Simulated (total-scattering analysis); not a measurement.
# Ripples in G(r) from a short Q range: amorphous Cu

500 atoms of amorphous Cu at 300 K were simulated by classical molecular dynamics, EAM Cu potential (Mishin et al., Phys. Rev. B 63, 224106 (2001)). The density is 8.57 g/cm³. All curves are averages over 8.0 ps. How it was made: 500 atoms placed at random at 7.99 g/cm³, melted at 1830 K for 8 ps, cooled at 500 K/ps. So fast a quench leaves no time for crystals.

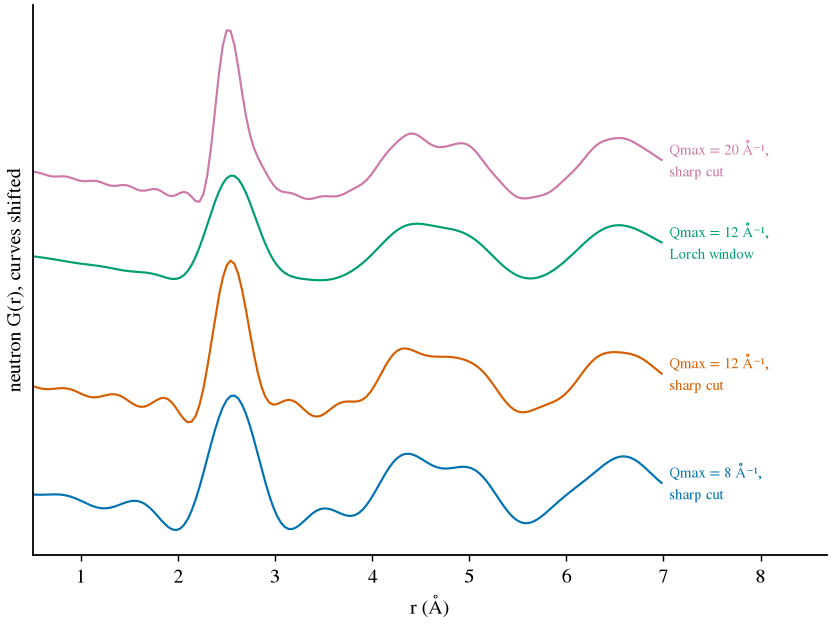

G(r) is the sine transform of Q(S(Q) − 1), and S(Q) is only known up to some Qmax. With a sharp cut and a larger Qmax narrow peaks get sharper: the one at 2.50 Å rises from 6.3 Å⁻² at 8 Å⁻¹ to 9.4 Å⁻² at 20 Å⁻¹. A sharp cut also leaves ripples where there are no pairs, well below the first peak at 2.52 Å. A Lorch window, which fades S(Q) − 1 out towards Qmax, takes most of them away and widens the peaks in return.

Run time: 11 s on 1 thread of Arm Neoverse V1, shared host (LAMMPS, dynamics of 13126 steps in all, Cu, 500 atoms).
